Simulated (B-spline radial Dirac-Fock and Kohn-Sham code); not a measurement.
Neutral Pr, N4 (4d3/2) edge at 115.1 eV. Level of theory: first Born approximation, a Dirac–Hartree–Slater potential with a Latter tail, continuum alone (no white lines); calculated with a B-spline radial atomic code.

Before looking at the plot, say what to expect. Its caption: The generalised oscillator strength of one subshell against momentum transfer, at the energies in the key.

At 100 eV above the edge the optical limit (small q) is 1.81 keV⁻¹; the strength rises to 7.48 keV⁻¹ at q ≈ 2.5 bohr⁻¹ and has dropped to half near q ≈ 4.1 bohr⁻¹. At 10 eV above the edge the optical limit is 9.72 keV⁻¹.

Here it is:

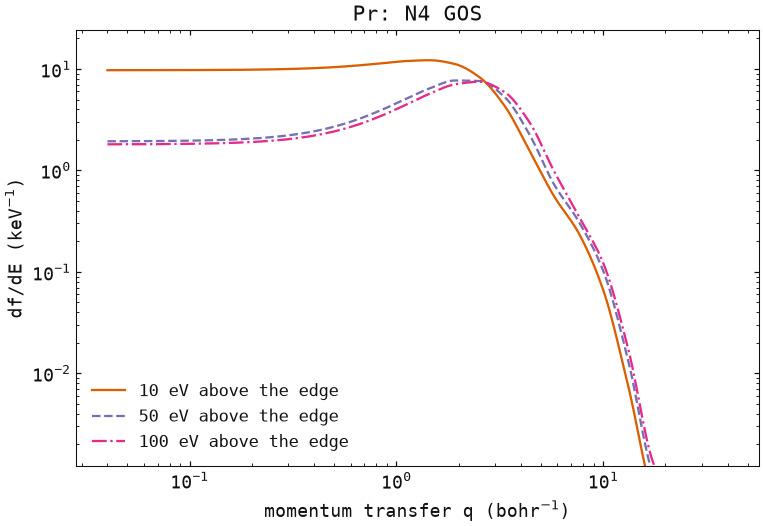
